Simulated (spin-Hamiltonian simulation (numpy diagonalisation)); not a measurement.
# χT and magnetisation of a carbon triplet

Computed from a spin Hamiltonian for a carbon triplet in a powder, as isolated centres without exchange between them. Spin S = 1; g = 2.0027; D = −170 MHz. χ is taken as moment over field at 0.5 T.

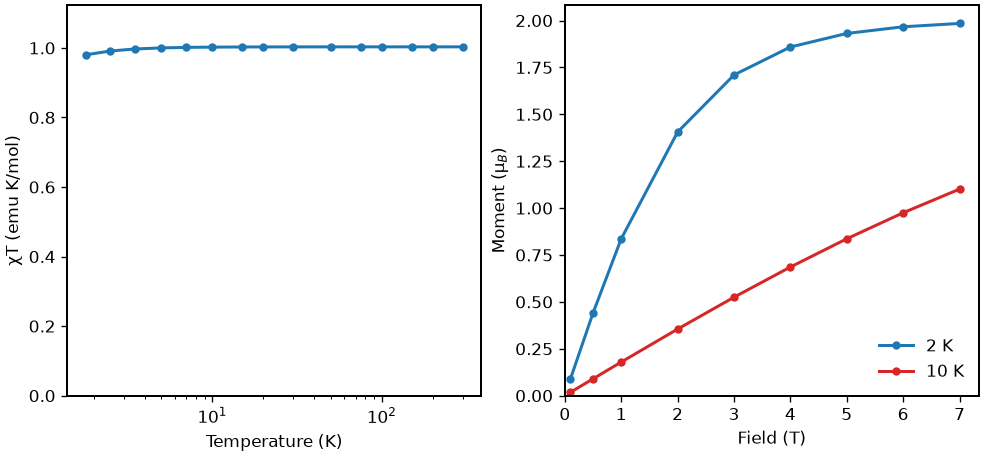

At 300 K χT is 1.003 emu K/mol, an effective moment of 2.83 μ_B. Free spins with S = 1 and these g values give the same: N_A μ_B² g² S(S + 1)/3k_B = 1.003. On cooling to 1.8 K it falls by 2.3 %. The field of 0.5 T used here begins to saturate the spins at such temperatures, which accounts for it. At 2 K and 7 T the moment is 1.98 μ_B, close to the saturation value g S = 2.00 μ_B.
